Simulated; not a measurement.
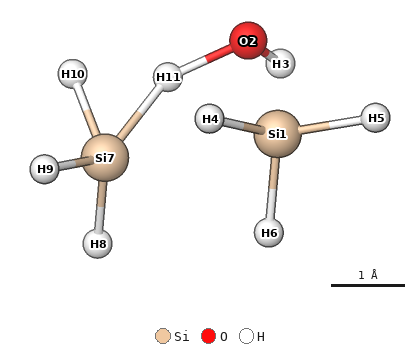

Figure 1. The structure as given in the input (ball-and-stick view, seen at a tilt; atoms are numbered from 1 in the order of the input). Bond lengths as drawn: H–O 1.01 to 1.23 Å and H–Si 1.46 to 1.61 Å.

Geometry relaxation of Si$_{2}$H$_{8}$O

Si$_{2}$H$_{8}$O, computed with RKS PBE/def2-SVP.

The input holds or restrains some coordinates. It belongs to a series of runs on one base structure; here: pulled along the bonds that form and break, towards end A. Figures and captions count atoms from 1; the log counts them from 0 in places.

## The input
```yaml
crystal:
  periodic: [false, false, false]
  atoms:
    - { symbol: Si, position_ang: [0.0, 0.0, 0.0] }
    - { symbol: O, position_ang: [0.0, 0.0, 2.03] }
    - { symbol: H, position_ang: [-0.9095, -0.2814, 2.3671] }
    - { symbol: H, position_ang: [1.3768, 0.0, -0.4862] }
    - { symbol: H, position_ang: [-0.6877, 1.1914, -0.4862] }
    - { symbol: H, position_ang: [-0.6877, -1.1914, -0.4862] }
    - { symbol: Si, position_ang: [1.3153, -1.9973, 0.7946] }
    - { symbol: H, position_ang: [0.4966, -3.1999, 0.6724] }
    - { symbol: H, position_ang: [2.5185, -2.1437, -0.0193] }
    - { symbol: H, position_ang: [1.6939, -1.807, 2.1918] }
    - { symbol: H, position_ang: [0.6714, -1.0196, 1.9036] }
basis:
  gaussian: { orbitals: def2-SVP }
hamiltonian:
  xc: pbe
relax:
  f_tol: 0.15
  max_steps: 25
  restrain:
    - { distance: [0, 6], at: 3.42, k: 30.0 }
    - { distance: [10, 1], at: 2.21, k: 30.0 }
    - { distance: [0, 1], at: 1.68, k: 30.0 }
    - { distance: [10, 6], at: 1.46, k: 30.0 }
```

Run on 2 threads of Intel Xeon @ 2.50GHz (Skylake/Cascade Lake), 32 GiB of memory available, shared host.

Launch command:
```bash
dft run input.yaml --threads 2 --pin off --max-ram 3072MiB --backend cpu --events-out ev --progress --plain --runs-dir out
```

## What the program printed
```
The last accepted step is kept in [file] (removed where the run ends without a failure and the disk answers)
Engine: dft, x86_64-unknown-linux-gnu
Functional definition: PBE
  parameter kappa = 0.804
  parameter beta = 0.06672455060314922
  exchange = pbe_x(kappa = kappa, mu = beta*pi^2/3)
  correlation = pbe_c(beta = beta)
999 factors; their error is unknown
mean field evaluation 1: about -17906.6233 eV, gradient 4.5e1 eV
mean field evaluation 2: about -17887.2940 eV, gradient 1.1e2 eV
mean field evaluation 4: about -17910.7895 eV, gradient 6.0e0 eV
mean field evaluation 8: about -17910.9235 eV, gradient 1.4e-1 eV
mean field evaluation 16: about -17910.8528 eV, gradient 9.1e-5 eV
mean field -17910.85278519 eV, -658.2116994436 hartree, gradient 4.2e-5 eV, S^2 0.000000; 0 other end points of the search recorded, 0 dependent functions left out
the calculation of the forces begins
reference -17910.85282154 eV, -658.2117007797 hartree; 22, 22 occupied and 68, 68 virtual orbitals, 999 factors
relax step   1: F+E_penalty+E_count = -17910.85278519 eV  Δ(F+E_penalty+E_count) = +0.000e0 eV  max|allowed force component| = 1.911e0 eV/Å  E_restraint = 28.82014430 eV  max|allowed force component, restraints' pulls added| = 2.535e1 eV/Å  Δτ_max = 0.0000 Å  (27 SCF iters, accepted)
  distance Si 0 - Si 6 = 2.5200 Å
  distance H 10 - O 1 = 1.2273 Å
  distance Si 0 - O 1 = 2.0300 Å
  distance H 10 - Si 6 = 1.6126 Å
these checks for a lower state are left out or cut short: starts, cluster_reference, orbital_swaps, neighbouring_geometries, increment
999 factors; their error is unknown
mean field -17910.99653242 eV, -658.2169820570 hartree, gradient 9.7e-6 eV, S^2 0.000000; 0 other end points of the search recorded, 0 dependent functions left out
[... from here on the field's lines of each further geometry are left out, up to the last ...]
relax step   2: F+E_penalty+E_count = -17910.99653242 eV  Δ(F+E_penalty+E_count) = -1.437e-1 eV  max|allowed force component| = 3.330e0 eV/Å  E_restraint = 13.13855231 eV  max|allowed force component, restraints' pulls added| = 1.758e1 eV/Å  Δτ_max = 0.1948 Å  (33 SCF iters, accepted)
relax step   3: F+E_penalty+E_count = -17911.29611666 eV  Δ(F+E_penalty+E_count) = -2.996e-1 eV  max|allowed force component| = 4.174e0 eV/Å  E_restraint = 3.81896046 eV  max|allowed force component, restraints' pulls added| = 8.345e0 eV/Å  Δτ_max = 0.1949 Å  (32 SCF iters, accepted)
relax step   4: F+E_penalty+E_count = -17912.34562511 eV  Δ(F+E_penalty+E_count) = -1.050e0 eV  max|allowed force component| = 2.628e0 eV/Å  E_restraint = 0.30085570 eV  max|allowed force component, restraints' pulls added| = 2.310e0 eV/Å  Δτ_max = 0.1939 Å  (32 SCF iters, accepted)
relax step   5: F+E_penalty+E_count = -17913.30001109 eV  Δ(F+E_penalty+E_count) = -9.544e-1 eV  max|allowed force component| = 1.554e0 eV/Å  E_restraint = 0.05291139 eV  max|allowed force component, restraints' pulls added| = 1.657e0 eV/Å  Δτ_max = 0.1950 Å  (27 SCF iters, accepted)
relax step   6: F+E_penalty+E_count = -17913.98199303 eV  Δ(F+E_penalty+E_count) = -6.820e-1 eV  max|allowed force component| = 1.331e0 eV/Å  E_restraint = 0.01890735 eV  max|allowed force component, restraints' pulls added| = 1.331e0 eV/Å  Δτ_max = 0.1954 Å  (28 SCF iters, accepted)
relax step   7: F+E_penalty+E_count = -17914.46311430 eV  Δ(F+E_penalty+E_count) = -4.811e-1 eV  max|allowed force component| = 9.097e-1 eV/Å  E_restraint = 0.00526277 eV  max|allowed force component, restraints' pulls added| = 9.097e-1 eV/Å  Δτ_max = 0.1958 Å  (27 SCF iters, accepted)
relax step   8: F+E_penalty+E_count = -17914.73120776 eV  Δ(F+E_penalty+E_count) = -2.681e-1 eV  max|allowed force component| = 5.185e-1 eV/Å  E_restraint = 0.00230740 eV  max|allowed force component, restraints' pulls added| = 4.070e-1 eV/Å  Δτ_max = 0.1949 Å  (26 SCF iters, accepted)
relax step   9: F+E_penalty+E_count = -17914.83973129 eV  Δ(F+E_penalty+E_count) = -1.085e-1 eV  max|allowed force component| = 6.564e-1 eV/Å  E_restraint = 0.00725035 eV  max|allowed force component, restraints' pulls added| = 1.859e-1 eV/Å  Δτ_max = 0.1998 Å  (24 SCF iters, accepted)
the calculation of the forces begins
reference -17914.88520361 eV, -658.3598880872 hartree; 22, 22 occupied and 68, 68 virtual orbitals, 999 factors
relax step  10: F+E_penalty+E_count = -17914.88516578 eV  Δ(F+E_penalty+E_count) = -4.543e-2 eV  max|allowed force component| = 7.282e-1 eV/Å  E_restraint = 0.00916624 eV  max|allowed force component, restraints' pulls added| = 6.125e-2 eV/Å  Δτ_max = 0.1998 Å  (24 SCF iters, accepted)
  distance Si 0 - Si 6 = 3.4339 Å
  distance H 10 - O 1 = 2.2215 Å
  distance Si 0 - O 1 = 1.6822 Å
  distance H 10 - Si 6 = 1.4768 Å
999 factors; their error is unknown
mean field evaluation 96: about -17914.8852 eV, gradient 2.6e-2 eV
```

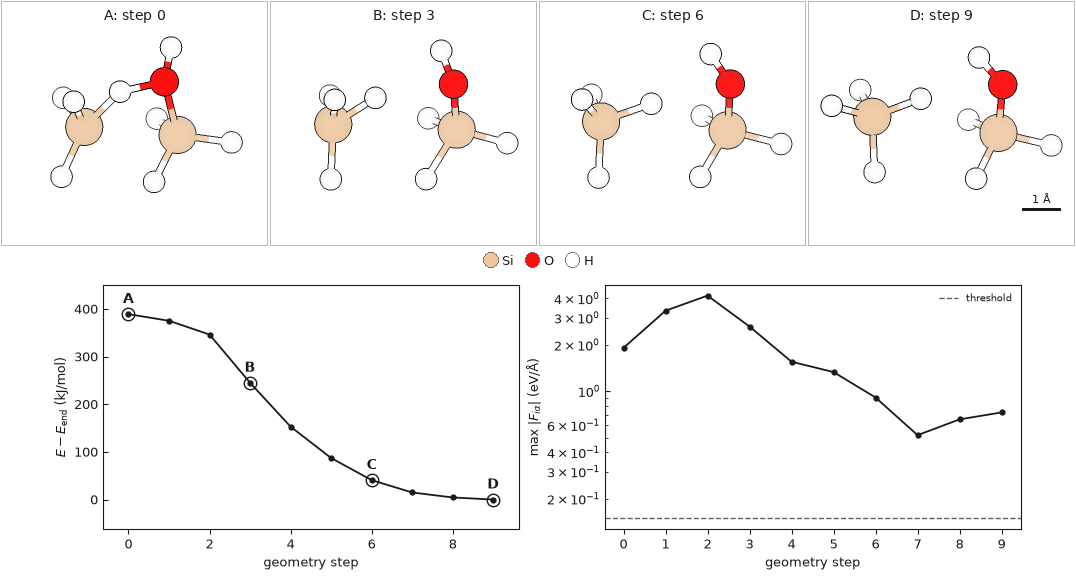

Figure 2. Frames of the restrained relaxation (ball-and-stick view, seen at a tilt) above the curves, on which the letters mark them (the first geometry is step 0 here and step 1 in the log).

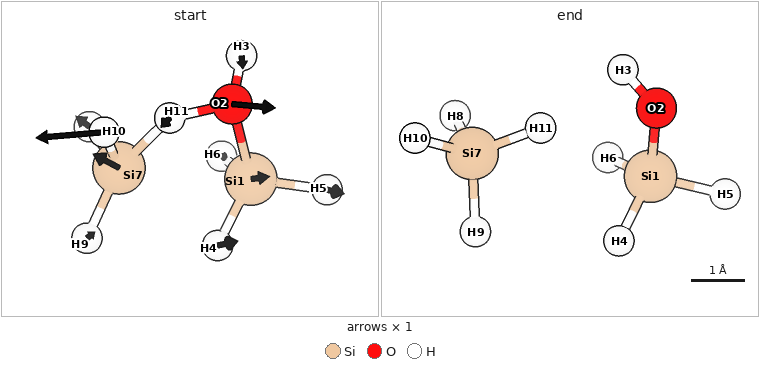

Figure 3. Before (left) and after (right) the restrained relaxation, at one scale (ball-and-stick view, seen at a tilt). The black arrows give the displacements, at true length. The largest move after the best rigid fit is that of H10, 1.31 Å. Largest moves by element: H 1.31 Å, O 0.89 Å, Si 0.62 Å. Among the contacts that change: O2–H11 1.227 → 2.221 Å, Si1–O2 2.030 → 1.682 Å, Si7–H11 1.613 → 1.477 Å, Si1–H5 1.459 → 1.506 Å. Among the angles that change: H10–Si7–H11 50.7° → 108.9°, H9–Si7–H11 140.6° → 110.3°, Si1–O2–H3 109.5° → 116.6°. Over 9 geometry steps the energy falls by 389.1 kJ/mol. The largest force component goes from 1.9 to 0.73 eV/Å. (Atoms are counted from 1 in the order of the input.)

```
mean field -17914.88516578 eV, -658.3598866970 hartree, gradient 2.3e-5 eV, S^2 0.000000; 1 other end points of the search recorded, 0 dependent functions left out
the calculation of the forces begins
reference -17914.88520361 eV, -658.3598880872 hartree; 22, 22 occupied and 68, 68 virtual orbitals, 999 factors
Total energy: -17914.88520361 eV, -658.3598880872 hartree
Atom 0 at    -0.207749     0.310395    -0.004943 Å, force    -0.238631     0.265550    -0.212102 eV/Å
Atom 1 at    -0.551497     0.577198     1.620001 Å, force    -0.221840     0.322846     0.060493 eV/Å
Atom 2 at    -0.770249    -0.204246     2.151471 Å, force     0.001432    -0.019668    -0.010649 eV/Å
Atom 3 at     1.258207     0.447022    -0.301532 Å, force     0.015294     0.027217    -0.002280 eV/Å
Atom 4 at    -0.940176     1.375671    -0.777650 Å, force     0.031294    -0.052494     0.007625 eV/Å
Atom 5 at    -0.676771    -1.047773    -0.467648 Å, force     0.010691     0.014112    -0.022933 eV/Å
Atom 6 at     1.530953    -2.372374     1.248549 Å, force     0.470558    -0.728227     0.003427 eV/Å
Atom 7 at     0.539308    -3.449458     0.910658 Å, force    -0.029426     0.006066     0.006109 eV/Å
Atom 8 at     2.348245    -2.048914     0.034059 Å, force     0.009628     0.009642    -0.014306 eV/Å
Atom 9 at     2.438240    -2.868337     2.346933 Å, force    -0.038779     0.019115    -0.053842 eV/Å
Atom 10 at     0.819089    -1.168083     1.721701 Å, force    -0.010219     0.135841     0.238457 eV/Å
Dipole moment:    -0.039108    -0.252782     0.050569 e Å
```

## Trajectory as extended XYZ (Å, eV, eV/Å), 10 frames, from step=1 to step=10
```
11
Properties=species:S:1:pos:R:3:forces:R:3 step=1 energy=-17910.85278
Si    0.0000    0.0000    0.0000    0.9934  -1.5090   1.1506
O     0.0000    0.0000    2.0300   -1.8387   0.7217  -0.1844
H    -0.9095   -0.2814    2.3671    0.8757   0.4771  -0.2603
H     1.3768    0.0000   -0.4862    0.4839   1.0563  -0.9810
H    -0.6877    1.1914   -0.4862   -0.6911   1.1332   0.6803
H    -0.6877   -1.1914   -0.4862   -0.9224  -0.1582  -0.8918
Si    1.3153   -1.9973    0.7946    0.4949  -1.7380  -1.2926
H     0.4966   -3.1999    0.6724   -0.2790  -0.9918   0.2345
H     2.5185   -2.1437   -0.0193    0.7720  -0.0173  -0.2789
H     1.6939   -1.8070    2.1918    1.0842  -0.8854   1.5989
H     0.6714   -1.0196    1.9036   -0.9729   1.9114   0.2247
11
Properties=species:S:1:pos:R:3:forces:R:3 step=2 energy=-17910.99653
Si   -0.0737    0.1099    0.0222    1.6819  -3.3305   2.4342
O    -0.0943    0.1321    1.9585   -1.2745   0.7590  -1.2914
H    -0.9163   -0.2719    2.3666    0.5838   0.5994  -0.7298
H     1.3611    0.0179   -0.4909   -0.5139   0.7734   0.1059
H    -0.7112    1.2303   -0.4859   -1.3454   2.3350  -0.3569
H    -0.6942   -1.1753   -0.4911   -0.3627   0.5639  -0.1451
Si    1.4120   -2.1521    0.8627   -0.1938  -0.5563  -0.4589
H     0.4878   -3.2286    0.6762   -0.5591  -1.3242   0.1738
H     2.5408   -2.1494   -0.0280    0.9266   0.2232  -0.5042
H     1.7149   -1.8221    2.2266    1.6808  -1.2893   2.2660
H     0.7607   -1.1397    1.8647   -0.6238   1.2465  -1.4936
11
Properties=species:S:1:pos:R:3:forces:R:3 step=3 energy=-17911.29612
Si   -0.1373    0.1896    0.0707    2.1942  -4.1740   2.2001
O    -0.1957    0.2774    1.8771   -1.2882   0.1025  -0.9431
H    -0.9115   -0.2637    2.3498    1.0175   0.8954  -1.1701
H     1.3435    0.0251   -0.4759   -1.0739   0.7480   0.6008
H    -0.7333    1.2693   -0.4993   -1.5767   2.8005  -1.0665
H    -0.6939   -1.1614   -0.4843   -0.2096   0.9956   0.2466
Si    1.4878   -2.2760    0.9165    0.1761  -0.6276  -0.1588
H     0.4771   -3.2491    0.6776   -0.7283  -1.2848   0.0852
H     2.5534   -2.1424   -0.0375    0.7154   0.4454  -0.6008
H     1.7453   -1.8467    2.2623    2.0262  -1.5494   2.3995
H     0.8523   -1.2711    1.8245   -1.2528   1.6484  -1.5929
11
Properties=species:S:1:pos:R:3:forces:R:3 step=4 energy=-17912.34563
Si   -0.1847    0.2298    0.1119    1.7079  -2.6284  -0.1066
O    -0.3090    0.4023    1.7973   -0.5174   0.1474   0.0700
H    -0.8743   -0.2348    2.2932    0.3729   0.3727  -0.5284
H     1.2958    0.0568   -0.4341   -0.9638   0.6685   0.6286
H    -0.7730    1.3393   -0.5389   -0.8518   1.4724  -0.6464
H    -0.7077   -1.1203   -0.4647   -0.2876   0.8148   0.3657
Si    1.5855   -2.4259    0.9912    0.2547  -0.2555   0.2072
H     0.4573   -3.2922    0.6831   -0.2537  -0.8007   0.0944
H     2.5659   -2.1158   -0.0597    0.1366   0.2784  -0.1885
H     1.8397   -1.9363    2.3519    1.6920  -1.6119   1.5026
H     0.8921   -1.3518    1.7505   -1.2897   1.5421  -1.3987
11
Properties=species:S:1:pos:R:3:forces:R:3 step=5 energy=-17913.30001
Si   -0.1816    0.2263    0.1002    0.6735  -1.0289  -0.2682
O    -0.3668    0.4627    1.7649   -0.3084   0.1206   0.0908
H    -0.8610   -0.2157    2.2688    0.2455   0.1942  -0.3200
H     1.2659    0.1059   -0.4001   -0.3997   0.4570   0.3549
H    -0.7982    1.3767   -0.5639   -0.3540   0.5713  -0.2890
H    -0.7427   -1.0854   -0.4461   -0.2781   0.3877   0.1948
Si    1.6247   -2.4788    1.0421   -0.2991   0.6959   0.5342
H     0.4682   -3.3369    0.7021    0.1414  -0.6754   0.1226
H     2.5601   -2.1042   -0.0549    0.0536  -0.0367   0.0589
H     1.9540   -2.0687    2.4380    1.2752  -1.5537   0.6858
H     0.8651   -1.3309    1.6306   -0.7499   0.8680  -1.1648
11
Properties=species:S:1:pos:R:3:forces:R:3 step=6 energy=-17913.98199
Si   -0.1900    0.2377    0.0856    0.1361  -0.2786  -0.1380
O    -0.4130    0.5098    1.7424   -0.2132   0.0982  -0.0379
H    -0.8435   -0.2033    2.2505    0.1793   0.1045  -0.1887
H     1.2467    0.1472   -0.3782   -0.0881   0.3415   0.1795
H    -0.8200    1.4065   -0.5830   -0.1514   0.2199  -0.1815
H    -0.7710   -1.0598   -0.4358   -0.2595   0.1866   0.0868
Si    1.6191   -2.4643    1.0820   -0.4141   0.7882   0.5434
H     0.5024   -3.3954    0.7237    0.3734  -0.5156   0.1673
H     2.5619   -2.1194   -0.0329    0.0338  -0.1789   0.1715
H     2.0678   -2.2158    2.4978    0.8616  -1.3312   0.1127
H     0.8272   -1.2921    1.5294   -0.4579   0.5655  -0.7150
11
Properties=species:S:1:pos:R:3:forces:R:3 step=7 energy=-17914.46311
Si   -0.2110    0.2642    0.0691   -0.0264   0.0070  -0.1874
O    -0.4552    0.5515    1.7171   -0.2437  -0.0176   0.0650
H    -0.8224   -0.1944    2.2302    0.1822   0.1827  -0.1701
H     1.2314    0.1933   -0.3615   -0.0224   0.2552   0.0944
H    -0.8411    1.4351   -0.6102   -0.0910   0.1119  -0.1537
H    -0.8043   -1.0328   -0.4300   -0.2013   0.1267   0.0341
Si    1.5970   -2.4276    1.1199   -0.0452   0.1469   0.4681
H     0.5594   -3.4618    0.7521    0.4029  -0.2204   0.1956
H     2.5658   -2.1490   -0.0003   -0.0362  -0.1314   0.2076
H     2.1735   -2.3788    2.5229    0.4071  -0.9097  -0.2770
H     0.7944   -1.2486    1.4722   -0.3260   0.4486  -0.2766
11
Properties=species:S:1:pos:R:3:forces:R:3 step=8 energy=-17914.73121
Si   -0.2314    0.2897    0.0494   -0.1486   0.2354  -0.2726
O    -0.4975    0.5859    1.6891   -0.1999   0.0134   0.0934
H    -0.7951   -0.1835    2.2085    0.1104   0.1383  -0.0783
H     1.2196    0.2494   -0.3496   -0.0178   0.1409   0.0466
H    -0.8621    1.4567   -0.6468   -0.0480   0.0421  -0.1102
H    -0.8446   -1.0029   -0.4321   -0.0995   0.0718   0.0002
Si    1.5788   -2.3985    1.1602    0.3687  -0.5185   0.3738
H     0.6254   -3.5150    0.7927    0.2372   0.0104   0.1526
H     2.5617   -2.1691    0.0409   -0.0721  -0.0052   0.1457
H     2.2631   -2.5515    2.5119    0.0521  -0.4070  -0.3765
H     0.7696   -1.2101    1.4574   -0.1825   0.2783   0.0253
11
Properties=species:S:1:pos:R:3:forces:R:3 step=9 energy=-17914.83973
Si   -0.2353    0.2974    0.0195   -0.1672   0.2786  -0.1953
O    -0.5391    0.5901    1.6496   -0.2083   0.2298   0.0716
H    -0.7832   -0.1811    2.1873    0.0346   0.0183  -0.0287
H     1.2325    0.2894   -0.3051   -0.0104   0.0751  -0.0290
H    -0.8634    1.4459   -0.7178   -0.0141  -0.0227  -0.0382
H    -0.8307   -1.0062   -0.4513   -0.0256   0.0238  -0.0334
Si    1.5633   -2.3805    1.2001    0.4699  -0.6564   0.1773
H     0.6208   -3.4997    0.8406    0.0712   0.0091   0.0624
H     2.4778   -2.1047    0.0395   -0.0376   0.0198   0.0623
H     2.3661   -2.7068    2.4397   -0.0074  -0.1615  -0.1859
H     0.7787   -1.1928    1.5795   -0.1051   0.1861   0.1366
11
Properties=species:S:1:pos:R:3:forces:R:3 step=10 energy=-17914.88517
Si   -0.2077    0.3104   -0.0049   -0.2386   0.2656  -0.2121
O    -0.5515    0.5772    1.6200   -0.2218   0.3228   0.0605
H    -0.7702   -0.2042    2.1515    0.0014  -0.0197  -0.0106
H     1.2582    0.4470   -0.3015    0.0153   0.0272  -0.0023
H    -0.9402    1.3757   -0.7776    0.0313  -0.0525   0.0076
H    -0.6768   -1.0478   -0.4676    0.0107   0.0141  -0.0229
Si    1.5310   -2.3724    1.2485    0.4706  -0.7282   0.0034
H     0.5393   -3.4495    0.9107   -0.0294   0.0061   0.0061
H     2.3482   -2.0489    0.0341    0.0096   0.0096  -0.0143
H     2.4382   -2.8683    2.3469   -0.0388   0.0191  -0.0538
H     0.8191   -1.1681    1.7217   -0.0102   0.1358   0.2385
```

## Summary

- outcome: converged under the restraints of the input
- total energy: −17914.8852 eV
- mean-field energy: −17914.8852 eV
- largest force (length of the vector) at the end, held atoms and coordinates included: 0.867 eV/Å
- wall time: 15 s (CPU time 28 s)
- peak memory: 0.14 GiB
